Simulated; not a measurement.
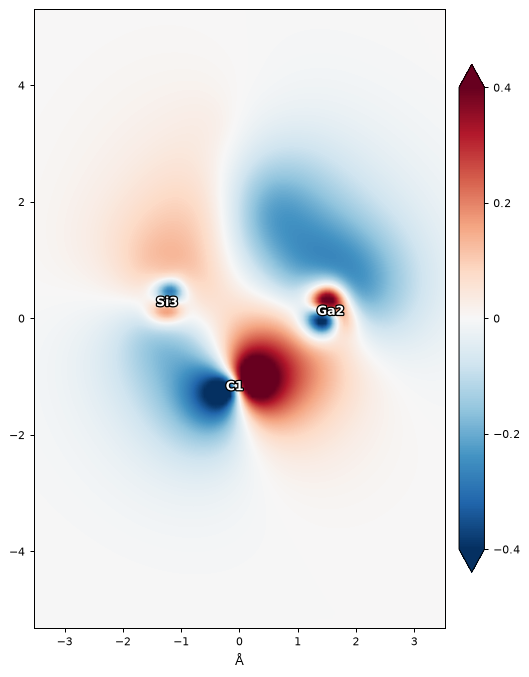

Figure. CH5GaSi2. The HOMO−1 on the plane of atoms Ga2, C1 and Si3 (values in Å⁻³ᐟ²; the overall sign is arbitrary).

Geometry: r2SCAN-D4/def2-SVP.

Method: isolated molecule in a Gaussian basis; Kohn-Sham density functional theory, functional PBE0.

```xyz
9

C    -1.6735   -1.2167    0.9145
Ga   -0.8548    0.3401    2.0546
Si   -0.0802   -1.4007   -0.0305
Si    1.4759   -0.5132    1.4047
H    -2.5794   -1.0212    0.3213
H    -1.8917   -1.9781    1.6825
H    -0.1302   -0.3418   -1.1107
H     1.8976   -1.3413    2.5809
H     2.6900    0.1263    0.8094
```

Q: Where does this orbital lie, and at what energy?

A: By Hirshfeld shares it lies mainly on Ga2 (about 30 %), Si4 (about 25 %), C1 (about 25 %) and Si3 (about 10 %). Its energy is −6.86 eV.

The run behind this (9 atoms in its input) took 7.2 s of wall time on 2 threads of Intel Xeon Platinum 8488C (Sapphire Rapids). The host was shared, and the program was a development build.
